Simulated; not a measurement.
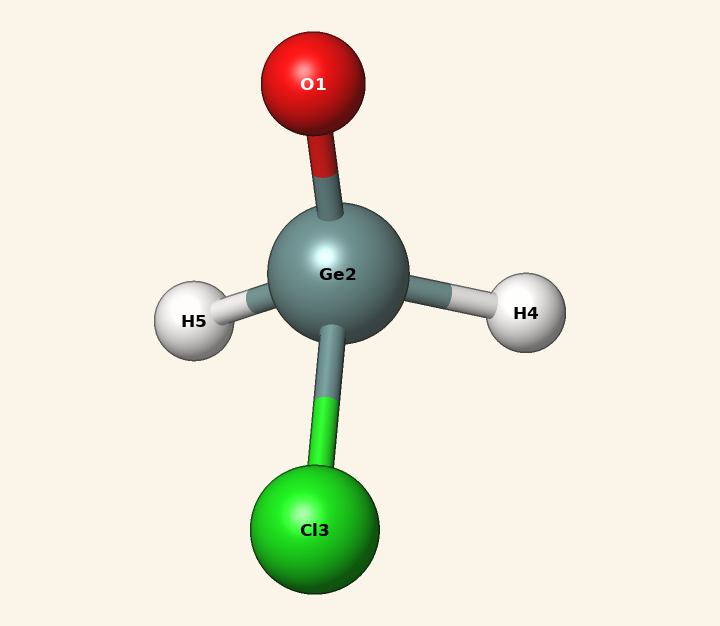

Atoms carry their numbers in the input. Charge −1, singlet. The computed structure is the end point of a PBE0-D4/def2-TZVPD optimisation. No frequency run is at hand to confirm it as a minimum.

What is the geometry at Ge2?

Ge2 has 4 neighbours (O1 at 1.67, Cl3 at 2.29, H4 at 1.57, H5 at 1.57 Å); the arrangement is tetrahedral.

Time and hardware: the PBE-D4/def2-TZVPPD run behind this (5 atoms in its input) took 2.7 s (wall time) on 2 threads of Arm Neoverse V2. The host was shared with other jobs. The program was a development build.
